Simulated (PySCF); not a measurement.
# doublet GeH3F+ at 6 levels

Wanted: a comparison of 6 runs (UB3LYP/6-31G*, U-wB97M-V/aug-cc-pVDZ, U-wB97X/aug-cc-pVDZ, UB3LYP/aug-cc-pVDZ, UBHLYP/aug-cc-pVDZ, UM06-2X/aug-cc-pVDZ) of doublet GeH3F+. Input form: a Python script.

The calculation is run with PySCF 2.14.0.

2 further runs of the same task are left out: 2 that didn't finish. Runs told in other sessions of the task aren't counted.

## 1. Starting point

GeH3F+: 5 atoms, total charge +1, spin state doublet. As SMILES of the parent species, `[F][GeH3]`. Geometry: relaxed at PBE0-D4/def2-TZVP. That shape belongs to the parent species and isn't relaxed for this state.

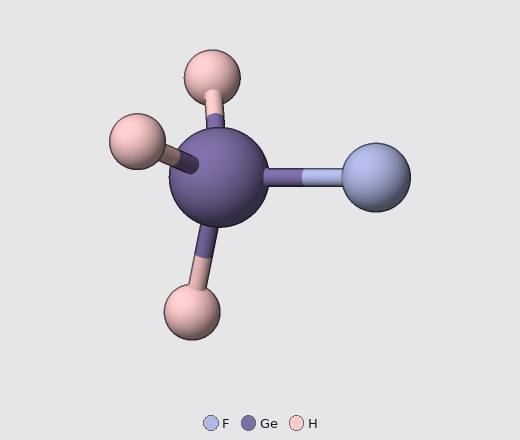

Viewed from a chosen angle; fluorine light blue, germanium purple, hydrogen pink.

## 2. The energy at UB3LYP/6-31G(d) (spherical functions) (run 1)

calc.py reads:

```python
from pyscf import gto, dft

mol = gto.Mole()
mol.atom = [
    ('F', (-1.046500, 0.474300, 1.162200)),
    ('Ge', (0.068200, -0.041600, -0.072800)),
    ('H', (1.331000, -0.512000, 0.658600)),
    ('H', (-0.627800, -1.178000, -0.831200)),
    ('H', (0.325100, 1.183600, -0.958100)),
]
mol.max_memory = 1860
mol.charge = 1
mol.verbose = 3
mol.spin = 1
mol.basis = '6-31g*'
mol.build()

mf = dft.UKS(mol)
mf.xc = 'b3lyp'
mf.grids.level = 5
mf.conv_tol = 1e-10
mf.kernel()
if not mf.converged:
    mf = mf.newton().run(mf.mo_coeff, mf.mo_occ)

e_final = mf.e_tot
print('E = %.10f Eh' % e_final)
```

The run is started by

```console
OMP_NUM_THREADS=1 python calc.py
```

The program printed:

```text
WARN: HOMO -0.351865783900817 >= LUMO -0.351865783900816

converged SCF energy = -2177.97460903012  <S^2> = 0.76199752  2S+1 = 2.0119618
E = -2177.9746090301 Eh
```

Run time: 21 s. Hardware: 1 thread of Arm Neoverse V1, shared host; peak memory 0.31 GiB.

## 3. A single-point energy at U-wB97M-V/aug-cc-pVDZ (run 2)

input.py reads:

```python
from pyscf import gto, dft

mol = gto.M(
    atom=[
    ('F', (-1.046500, 0.474300, 1.162200)),
    ('Ge', (0.068200, -0.041600, -0.072800)),
    ('H', (1.331000, -0.512000, 0.658600)),
    ('H', (-0.627800, -1.178000, -0.831200)),
    ('H', (0.325100, 1.183600, -0.958100)),
],
    charge=1,
    verbose=3,
    spin=1,
    basis='aug-cc-pvdz',
    max_memory=1860,
)

mf = dft.UKS(mol, xc='wb97m-v')
mf.conv_tol = 1e-10
mf.nlcgrids.level = 1
mf.grids.level = 5
mf.kernel()
if not mf.converged:
    mf = mf.newton().run(mf.mo_coeff, mf.mo_occ)

e_tot = mf.e_tot
print('E = %.10f Eh' % e_tot)
```

The run is started by

```console
OMP_NUM_THREADS=1 python input.py
```

The program printed:

```text
WARN: HOMO -0.373041788212273 >= LUMO -0.373041788212272

converged SCF energy = -2178.04023123917  <S^2> = 0.76291153  2S+1 = 2.0128701
E = -2178.0402312392 Eh
```

Run time: 2.3 min. Hardware: 1 thread of Arm Neoverse V1, shared host; peak memory 0.49 GiB.

Run 3 isn't shown in full; the table further down has it.

## 4. A single-point energy at UB3LYP/aug-cc-pVDZ (run 4)

job.py reads:

```python
from pyscf import gto, dft

mol = gto.M(
    atom='''
F     -1.046500     0.474300     1.162200
Ge     0.068200    -0.041600    -0.072800
H      1.331000    -0.512000     0.658600
H     -0.627800    -1.178000    -0.831200
H      0.325100     1.183600    -0.958100
''',
    spin=1,
    verbose=3,
    max_memory=1860,
    charge=1,
    basis='aug-cc-pvdz',
)

mf = dft.UKS(mol, xc='b3lyp')
mf.conv_tol = 1e-10
mf.grids.level = 5
mf.kernel()
if not mf.converged:
    mf = mf.newton().run(mf.mo_coeff, mf.mo_occ)

e_final = mf.e_tot
print('E = %.10f Eh' % e_final)
```

The run is started by

```console
OMP_NUM_THREADS=1 python job.py
```

The program printed:

```text
WARN: HOMO -0.351870885134151 >= LUMO -0.351870885134152

converged SCF energy = -2178.24890114096  <S^2> = 0.76270687  2S+1 = 2.0126668
E = -2178.2489011410 Eh
```

Run time: 38 s. Hardware: 1 thread of Arm Neoverse V1, shared host; peak memory 0.44 GiB.

Run 5 isn't shown in full; the table further down has it.

## 5. The energy at UM06-2X/aug-cc-pVDZ (run 6)

input.py reads:

```python
from pyscf import gto, dft

mol = gto.Mole()
mol.atom = '''
F     -1.977598     0.896297     2.196240
Ge     0.128879    -0.078613    -0.137572
H      2.515225    -0.967540     1.244574
H     -1.186370    -2.226097    -1.570740
H      0.614350     2.236680    -1.810547
'''
mol.max_memory = 1860
mol.basis = 'aug-cc-pvdz'
mol.verbose = 3
mol.charge = 1
mol.unit = 'bohr'
mol.spin = 1
mol.build()

mf = dft.UKS(mol, xc='m06-2x')
mf.conv_tol = 1e-10
mf.grids.level = 5
mf.kernel()
if not mf.converged:
    mf = mf.newton().run(mf.mo_coeff, mf.mo_occ)

e_final = mf.e_tot
print('E(%s) = %.9f' % ('M06-2X', e_final))
```

The run is started by

```console
OMP_NUM_THREADS=1 python input.py
```

The program printed:

```text
WARN: HOMO -0.367489198366817 >= LUMO -0.367489198366816

converged SCF energy = -2178.15920870519  <S^2> = 0.76857342  2S+1 = 2.018488
E(M06-2X) = -2178.159208705
```

Wall time 80 s (1 thread of Arm Neoverse V1, shared host); peak memory 0.49 GiB.

## 6. All runs side by side

```csv
run,level,nlc grid,energy (Eh),HOMO energy (eV),LUMO energy (eV),⟨S²⟩,wall time
1,UB3LYP/6-31G* (spherical functions),–,-2177.974609,-16.36,-15.00,0.762,21 s
2,U-wB97M-V/aug-cc-pVDZ,1,-2178.040231,-18.81,-12.93,0.763,2.3 min
3,U-wB97X/aug-cc-pVDZ,–,-2178.213175,-18.95,-12.90,0.764,67 s
4,UB3LYP/aug-cc-pVDZ,–,-2178.248901,-16.38,-15.06,0.763,38 s
5,UBHLYP/aug-cc-pVDZ,–,-2178.131589,-17.81,-14.00,0.776,40 s
6,UM06-2X/aug-cc-pVDZ,–,-2178.159209,-17.81,-14.03,0.769,80 s
```

## 7. What came out

```
                                 quantity           value
                      run 6: total energy  -2178.15921 Eh
run 6: HOMO energy (highest over α and β)       -17.81 eV
 run 6: LUMO energy (lowest over α and β)       -14.03 eV
                              run 6: ⟨S²⟩           0.769
```

Totals of different functionals can't be ranked against each other. All runs together took 6.4 min, the longest 2.3 min.
